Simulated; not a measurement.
## Run report: ScC2, single-point calculation

System: ScC2 (P6₃/mmc, 6 atoms in the cell).
Method: DFT PBE, scalar-relativistic, plane waves, PAW, spin-polarised.

The structure was made by swapping elements on the sites of another compound; it need not be a known phase. It belongs to a series of runs on one base structure; here: 2H molybdenite type (P6_3/mmc, No. 194). Figures and captions count atoms from 1; the log counts them from 0 in places.

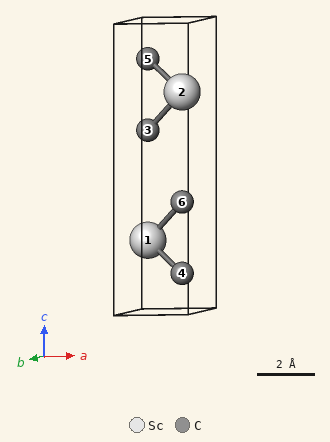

**Figure 1.** The input geometry (ball-and-stick view of the cell of the calculation, seen at an oblique angle; atoms are numbered from 1 in the order of the input).

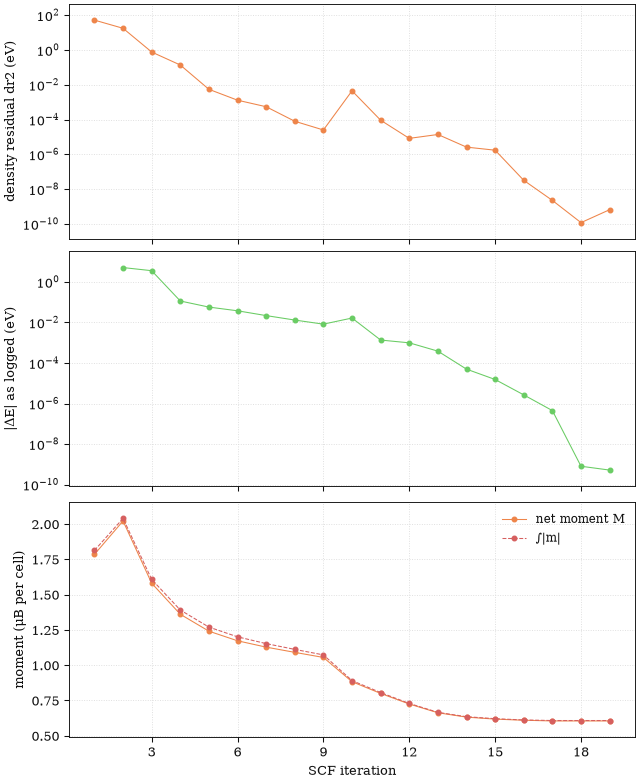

**Figure 2.** Convergence of the self-consistent field: density residual dr2, size of the energy change and magnetic moment against the SCF iteration. The residual falls unevenly and jumps up by a factor of two or more 2 times on the way down. The net moment goes from 1.8 to 0.6 μB per cell.

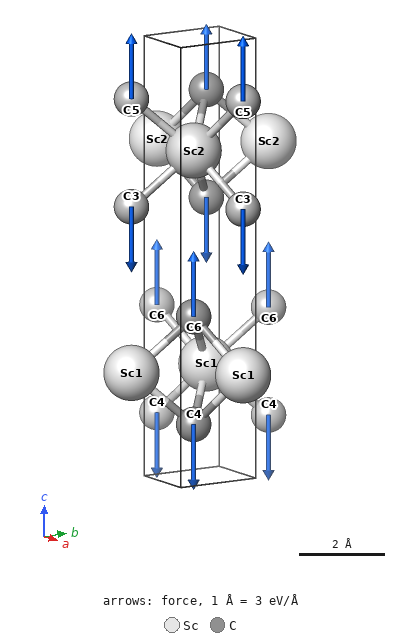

**Figure 3.** Forces on the atoms as blue arrows (ball-and-stick view of the cell of the calculation, seen slightly off an axis; neighbours outside the cell are drawn fainter; atoms are numbered from 1 in the order of the input). The largest act on all 4 C atoms (4.68 eV/Å). The geometry is not a stationary point of this energy.

These pictures come from the run below.

**The input**
```yaml
crystal:
  lattice:
    - [2.6783099292, 0.0, 0.0]
    - [-1.3391549646, 2.3194844379, 0.0]
    - [0.0, 0.0, 10.4175273315]
  atoms:
    - { symbol: Sc, position: [0.3333333333, 0.6666666667, 0.25] }
    - { symbol: Sc, position: [0.6666666667, 0.3333333333, 0.75] }
    - { symbol: C, position: [0.3333333333, 0.6666666667, 0.6275], spin: 1.0 }
    - { symbol: C, position: [0.6666666667, 0.3333333333, 0.1275], spin: 1.0 }
    - { symbol: C, position: [0.3333333333, 0.6666666667, 0.8725], spin: 1.0 }
    - { symbol: C, position: [0.6666666667, 0.3333333333, 0.3725], spin: 1.0 }
basis:
  ecutwfc: 420
kpoints:
  mp_grid: { grid: [6, 6, 2] }
hamiltonian:
  xc: pbe
scf:
  occupations: { method: gaussian, width: 0.1 }
  lower_state_search: "off"
output:
  forces: true
  stress: true
  eigenvalues: true
  populations: true
magnetization:
  spin_polarized: true
```

Launch command:
```bash
dft run input.yaml --threads 1 --pin off --max-ram 2560MiB --backend cpu --events-out ev --progress --plain --runs-dir out
```

**The program's output**
```
Engine: dft, aarch64-unknown-linux-gnu
Pseudopotentials: kind: paw
Pseudopotential: Sc, paw, valence charge 11, recommended cutoff 420 eV (normal), Sc.paw
Pseudopotential: C, paw, valence charge 4, recommended cutoff 420 eV (normal), C.paw
Functional definition: PBE
  parameter kappa = 0.804
  parameter beta = 0.06672455060314922
  exchange = pbe_x(kappa = kappa, mu = beta*pi^2/3)
  correlation = pbe_c(beta = beta)
Crystal: 6 atoms, lattice volume = 64.717 Å³
Basis set: ecut = 420 eV, 1277 PW (Γ), exchange–correlation on 36×36×144 points (8 copies of the dense FFT grid, shifted against one another)
Bands: 27, of which v1, the nominal top of the filled ones, is band 19 counted from 1 (18 counted from 0)
Symmetry: 24 space group operations
Space group: P63/mmc (ITA 194), of the structure as read, at distance tolerance 4.0e-5 Å
Magnetic group: BNS 194.263 (UNI 1493), of the structure as read, at distance tolerance 4.0e-5 Å
k-points: 14 of 72
Non-local potential: Sc, projectors of the file, l = 0: 3, l = 1: 2, l = 2: 3, l = 3: 1
Non-local potential: C, projectors of the file, l = 0: 2, l = 1: 2, l = 2: 1
PAW form: soft (Blöchl's): semilocal exchange-correlation on the pseudo side does not see the compensation charge
PAW one-centre angular grid: Sc, 590 points (default); XC on 64 Gauss nodes
PAW one-centre angular grid: C, 110 points (default); XC on 64 Gauss nodes
Initial density: superposition of atomic densities (chi_scale 0.1, normalization cell, long waves kept (reshape's long-wave potential 0.06 eV rms))
Starting moments: Σ|m| = 4 μB on 4 of 6 sites
Initial wavefunctions: pseudopotential atomic-orbital guess
Functional: x = pbe(κ = 0.804, μ = 0.2195149727645171), c = pbe(β = 0.06672455060314922)
SCF iter   1: F=—  HF=-5263.588187 eV  |F-HF|=—  |Δ(HF+E_count)|=         —  Δρ=9.18e-2 (↑9.18e-2 ↓7.62e-2)  dr2=5.26e1  dr2_m=4.16e-1  M=1.785 μB ∫|m|=1.813 μB  β_m=0.30  ethr=3.10e-3  ⟨swp⟩=6.9  Hψ=3581  notcnv=0
preconditioner: auto → none  [metal: Δε(μ)=0.021 eV  Ē_g=7.222 eV  σ=0.100 eV  W_gap=0.12  n_scr=8 (ndim 8)  ℏωp=21.7 eV  f_vac=0.000  D(μ)=4.18/eV (n_scr^D=52)  sad-step TF]
SCF iter   2: F=—  HF=-5258.462095 eV  |F-HF|=—  |Δ(HF+E_count)|=    5.13e0  Δρ=4.63e-2 (↑4.63e-2 ↓4.22e-2)  dr2=1.78e1  dr2_m=1.54e-1  M=2.022 μB ∫|m|=2.040 μB  β_m=0.30  ethr=3.10e-3  ⟨swp⟩=3.4  Hψ=1800  notcnv=0  defer=32
SCF iter   3: F=—  HF=-5254.860883 eV  |F-HF|=—  |Δ(HF+E_count)|=    3.60e0  Δρ=2.55e-2 (↑1.48e-2 ↓2.55e-2)  dr2=7.70e-1  dr2_m=1.34e-1  M=1.581 μB ∫|m|=1.608 μB  β_m=0.30  ethr=3.10e-3  ⟨swp⟩=3.2  Hψ=1624  notcnv=0  defer=34
SCF iter   4: F=—  HF=-5254.746145 eV  |F-HF|=—  |Δ(HF+E_count)|=   1.15e-1  Δρ=1.81e-2 (↑1.34e-2 ↓1.81e-2)  dr2=1.38e-1  dr2_m=1.08e-1  M=1.361 μB ∫|m|=1.391 μB  β_m=0.30  ethr=2.03e-3  ⟨swp⟩=2.2  Hψ=1375  notcnv=0  defer=31
SCF iter   5: F=—  HF=-5254.803781 eV  |F-HF|=—  |Δ(HF+E_count)|=   5.76e-2  Δρ=1.19e-2 (↑1.19e-2 ↓1.11e-2)  dr2=5.53e-3  dr2_m=7.57e-2  M=1.241 μB ∫|m|=1.270 μB  β_m=0.30  ethr=3.64e-4  ⟨swp⟩=2.4  Hψ=1226  notcnv=0  defer=31
SCF iter   6: F=—  HF=-5254.841608 eV  |F-HF|=—  |Δ(HF+E_count)|=   3.78e-2  Δρ=9.35e-3 (↑9.35e-3 ↓8.69e-3)  dr2=1.31e-3  dr2_m=4.78e-2  M=1.173 μB ∫|m|=1.201 μB  β_m=0.30  ethr=1.46e-5  ⟨swp⟩=2.0  Hψ=992  notcnv=0  defer=31
SCF iter   7: F=—  HF=-5254.863515 eV  |F-HF|=—  |Δ(HF+E_count)|=   2.19e-2  Δρ=7.24e-3 (↑6.88e-3 ↓7.24e-3)  dr2=5.51e-4  dr2_m=2.95e-2  M=1.128 μB ∫|m|=1.153 μB  β_m=0.30  ethr=3.44e-6  ⟨swp⟩=2.4  Hψ=1278  notcnv=0  defer=31
SCF iter   8: F=—  HF=-5254.876675 eV  |F-HF|=—  |Δ(HF+E_count)|=   1.32e-2  Δρ=5.66e-3 (↑5.59e-3 ↓5.66e-3)  dr2=8.05e-5  dr2_m=1.87e-2  M=1.091 μB ∫|m|=1.112 μB  β_m=0.30  ethr=1.45e-6  ⟨swp⟩=2.0  Hψ=1034  notcnv=0  defer=31
Mixer restart at iter 8: flushing history
spin-set hold released at iteration 8 (site moments contracting): the magnetisation degrees of freedom join the quasi-Newton model from the next iteration; the mixer history was flushed
SCF iter   9: F=—  HF=-5254.884963 eV  |F-HF|=—  |Δ(HF+E_count)|=   8.29e-3  Δρ=4.62e-3 (↑4.62e-3 ↓4.52e-3)  dr2=2.54e-5  dr2_m=1.24e-2  M=1.055 μB ∫|m|=1.073 μB  β_m=0.52  ethr=2.12e-7  ⟨swp⟩=3.2  Hψ=1648  notcnv=0  defer=31
SCF iter  10: F=—  HF=-5254.901585 eV  |F-HF|=—  |Δ(HF+E_count)|=   1.66e-2  Δρ=2.25e-3 (↑1.58e-3 ↓2.25e-3)  dr2=4.53e-3  dr2_m=1.79e-3  M=0.883 μB ∫|m|=0.891 μB  β_m=0.45  ethr=6.69e-8  ⟨swp⟩=3.7  Hψ=1790  notcnv=0  defer=31
SCF iter  11: F=—  HF=-5254.902945 eV  |F-HF|=—  |Δ(HF+E_count)|=   1.36e-3  Δρ=1.14e-3 (↑1.14e-3 ↓8.69e-4)  dr2=9.26e-5  dr2_m=5.69e-4  M=0.800 μB ∫|m|=0.806 μB  β_m=0.72  ethr=6.69e-8  ⟨swp⟩=3.2  Hψ=1592  notcnv=0  defer=31
SCF iter  12: F=—  HF=-5254.903939 eV  |F-HF|=—  |Δ(HF+E_count)|=   9.93e-4  Δρ=5.59e-4 (↑5.59e-4 ↓4.84e-4)  dr2=8.37e-6  dr2_m=1.57e-4  M=0.725 μB ∫|m|=0.729 μB  β_m=0.86  ethr=6.69e-8  ⟨swp⟩=3.0  Hψ=1543  notcnv=0  defer=31
SCF iter  13: F=—  HF=-5254.904325 eV  |F-HF|=—  |Δ(HF+E_count)|=   3.86e-4  Δρ=2.57e-4 (↑2.57e-4 ↓1.62e-4)  dr2=1.40e-5  dr2_m=2.40e-5  M=0.663 μB ∫|m|=0.666 μB  β_m=0.90  ethr=2.20e-8  ⟨swp⟩=3.0  Hψ=1565  notcnv=0  defer=31
SCF iter  14: F=—  HF=-5254.904375 eV  |F-HF|=—  |Δ(HF+E_count)|=   4.99e-5  Δρ=1.01e-4 (↑8.33e-5 ↓1.01e-4)  dr2=2.63e-6  dr2_m=4.57e-6  M=0.632 μB ∫|m|=0.635 μB  β_m=0.95  ethr=2.20e-8  ⟨swp⟩=2.7  Hψ=1396  notcnv=0  defer=31
SCF iter  15: F=—  HF=-5254.904390 eV  |F-HF|=—  |Δ(HF+E_count)|=   1.54e-5  Δρ=5.02e-5 (↑5.02e-5 ↓4.11e-5)  dr2=1.75e-6  dr2_m=9.52e-7  M=0.618 μB ∫|m|=0.621 μB  β_m=0.85  ethr=6.92e-9  ⟨swp⟩=2.4  Hψ=1332  notcnv=0  defer=31
SCF iter  16: F=—  HF=-5254.904393 eV  |F-HF|=—  |Δ(HF+E_count)|=   2.68e-6  Δρ=1.58e-5 (↑1.58e-5 ↓1.34e-5)  dr2=3.24e-8  dr2_m=1.17e-7  M=0.610 μB ∫|m|=0.612 μB  β_m=0.93  ethr=2.63e-10  ⟨swp⟩=9.4  Hψ=4445  notcnv=0
iter 17 did not close the SCF: its close was put off for a magnetic moment that had not settled (scf_convergence_deferred on its scf_iter line)
SCF iter  17: F=-5254.904393 eV  HF=-5254.904393 eV  |F-HF|=8.01e-10  |Δ(HF+E_count)|=   4.50e-7  Δρ=1.33e-6 (↑1.33e-6 ↓1.30e-6)  dr2=2.27e-9  dr2_m=5.76e-10  M=0.605 μB ∫|m|=0.608 μB  β_m=0.90  ethr=8.51e-11  ⟨swp⟩=5.8  Hψ=3113  notcnv=0
iter 18 did not close the SCF: its close was put off for a magnetic moment that had not settled (scf_convergence_deferred on its scf_iter line)
SCF iter  18: F=-5254.904393 eV  HF=-5254.904393 eV  |F-HF|=5.64e-11  |Δ(HF+E_count)|=  8.08e-10  Δρ=5.17e-7 (↑4.29e-7 ↓5.17e-7)  dr2=1.20e-10  dr2_m=1.02e-10  M=0.605 μB ∫|m|=0.608 μB  β_m=0.86  ethr=5.97e-12  ⟨swp⟩=1.0  Hψ=2088  notcnv=0
SCF iter  19: F=-5254.904393 eV  HF=-5254.904393 eV  |F-HF|=5.89e-10  |Δ(HF+E_count)|=  5.22e-10  Δρ=4.10e-7 (↑4.10e-7 ↓3.16e-7)  dr2=6.65e-10  dr2_m=1.66e-11  M=0.605 μB ∫|m|=0.608 μB  ethr=1.00e-12  ⟨swp⟩=1.0  Hψ=1994  notcnv=0
SCF 1 converged in 19 iterations: F = -5254.904393 eV  dr2 = 6.65e-10
  greatest PAW one-centre occupation: 0.998 electrons in one spin orbital (limit 2), on the Sc atom at site 1 (counted from 0), in its partial waves of l = 0
SCF converged after 19 iterations
Magnetization: 0.6055 μB (19.3027 up, 18.6973 down)
Absolute magnetization: 0.6087 μB (∫|ρ↑−ρ↓|, with the PAW one-centre terms)
Spin contamination: 0.0009 ħ² per cell (⟨S²⟩ above its minimum at these occupations)
Per-site moments (μB) at R_I (Å): [(0.03886520967460961, 0.8270255807654449), (0.03886520967460953, 0.8270255807654449), (0.08804043625179088, 0.8270255807654449), (0.0880404362517909, 0.8270255807654449), (0.08804043625179094, 0.8270255807654449), (0.0880404362517908, 0.8270255807654449)]
Free energy (F): -5254.904393 eV
Harris-Foulkes:  -5254.904393 eV  (|F-HF|=5.89e-10)
Internal energy: -5254.873784 eV  (E = F + TS)
E sigma→0 (E₀):  -5254.889089 eV
Entropy (-TS):   -0.030609 eV (-5.102 meV/atom)
Fermi energy:    9.719322 eV
--- Per-component energies (eV) ---
  E_band       = -221.354275
  E_kinetic    = 889.122749
  E_local      = -2684.277456  (includes V_loc(G=0)·N_el)
  E_nonlocal   = 291.279786
  E_hartree    = 1022.352426
  E_xc         = -404.625768
  E_vxc        = -501.676253  (∫ρ·V_xc dr)
  E_paw        = -2308.686854  (= ΣΔE_a)
  E_vpaw       = -260.509245  (= ΣTr[D̂ρ^β])
  E_aug_tail   = 0.000037  (compensation charges beyond the density's cutoff)
  E_ewald      = -2060.038705
  E_smearing   = -0.030609  (= −TS)
  E_closure    = -0.000000  (closes the sum)
  Σ components = -5254.904393   (vs F -5254.904393, Δ=0.00e0)
--- Forces (eV/Å), atoms counted from 1 ---
  atom   1  Sc    -0.00000000     0.00000000     0.00000000
  atom   2  Sc     0.00000000    -0.00000000    -0.00000000
  atom   3  C     -0.00000000    -0.00000000    -4.67737763
  atom   4  C     -0.00000000     0.00000000    -4.67737763
  atom   5  C      0.00000000    -0.00000000     4.67737763
  atom   6  C     -0.00000000     0.00000000     4.67737763
  max |Σ_I F_I| component: 1.78e-15 eV/Å
--- Stress (GPa, compression-positive) ---
       71.039884       0.000000      -0.000000
        0.000000      71.039884       0.000000
       -0.000000       0.000000      53.777168
  P = ⅓ Tr σ = 65.2856 GPa (652.856 kbar)
--- Band table (eV; the first three rows and the last of 28) ---
  k-point 0 ↑: bands = ["-37.1623", "-37.1622", "-16.3560", "-16.3497", "-14.9644", "-14.9644", "-14.9643", "-14.9643", "-2.1380", "-1.5629", "0.0616", "1.2319", "5.1595", "6.9129", "9.4207", "9.9958", "9.9958", "10.0231", "10.0231", "11.5622", "11.5622", "11.6421", "11.6421", "12.1088", "13.7244", "15.3035", "17.2957"]
  k-point 1 ↑: bands = ["-37.1623", "-37.1623", "-16.3529", "-16.3529", "-14.9643", "-14.9643", "-14.9643", "-14.9643", "-1.9016", "-1.9016", "0.6616", "0.6616", "5.9348", "5.9348", "10.0090", "10.0090", "10.0090", "10.0090", "10.6832", "10.6832", "11.6027", "11.6027", "11.6027", "11.6027", "14.7356", "14.7356", "17.3633"]
  k-point 2 ↑: bands = ["-37.0479", "-37.0479", "-16.2007", "-16.1954", "-15.6001", "-15.5999", "-15.0882", "-15.0881", "-1.3956", "-0.8098", "0.2609", "1.2318", "5.7346", "7.2678", "8.4842", "9.1200", "9.3083", "9.8593", "10.5156", "10.5850", "10.7764", "10.8863", "11.4699", "12.3589", "13.6536", "14.1230", "16.7825"]
  k-point 13 ↓: bands = ["-36.5759", "-36.5759", "-16.7210", "-16.7210", "-16.3613", "-16.3613", "-15.5354", "-15.5354", "1.4829", "1.4829", "2.3171", "2.3171", "5.8196", "5.8196", "7.8056", "7.8056", "8.0920", "8.0920", "8.9194", "8.9194", "10.3265", "10.3265", "10.8383", "10.8383", "13.8669", "13.8669", "17.0626"]
--- Löwdin populations: 6 sites ---
  site symbol       q [e]    m [muB]
     0     Sc     10.6998     0.0648
     1     Sc     10.6998     0.0648
     2      C      4.1217     0.1182
     3      C      4.1217     0.1182
     4      C      4.1217     0.1182
     5      C      4.1217     0.1182
  spilling = 0.002988 (of n_electrons = 38.000000)
```

**File populations.tsv**
```
# site	symbol	l	j	q_up	q_dn
# orbitals = lowdin
# n_electrons = 38.000000
# spilling = 0.002988
0	Sc	0_3S	-	0.948901	0.947421
0	Sc	0_4S	-	0.207170	0.208439
0	Sc	1_3P	-	2.945590	2.943158
0	Sc	2_3D	-	1.280610	1.218469
1	Sc	0_3S	-	0.948901	0.947421
1	Sc	0_4S	-	0.207170	0.208439
1	Sc	1_3P	-	2.945590	2.943158
1	Sc	2_3D	-	1.280610	1.218469
2	C	0_2S	-	0.773332	0.765993
2	C	1_2P	-	1.346644	1.235766
3	C	0_2S	-	0.773332	0.765993
3	C	1_2P	-	1.346644	1.235766
4	C	0_2S	-	0.773332	0.765993
4	C	1_2P	-	1.346644	1.235766
5	C	0_2S	-	0.773332	0.765993
5	C	1_2P	-	1.346644	1.235766
```

**Key numbers**

- outcome: converged
- space group (tolerance 0.01 Å): P6₃/mmc (194)
- electrons treated: 38
- free energy: −5254.9044 eV
- Fermi energy: 9.719 eV
- gap on the k-point mesh: none (metallic)
- net moment of the cell: 0.61 μB
- integrated absolute moment: 0.61 μB
- pressure: 65.29 GPa
- largest force (length of the vector): 4.677 eV/Å
- hardware: 1 thread of Arm Neoverse V2, 24 GiB of memory available, shared host
- wall time: 5.9 s
- peak memory: 0.33 GiB

The cell is under a pressure of 65 GPa at this level, so it is not at its equilibrium volume.
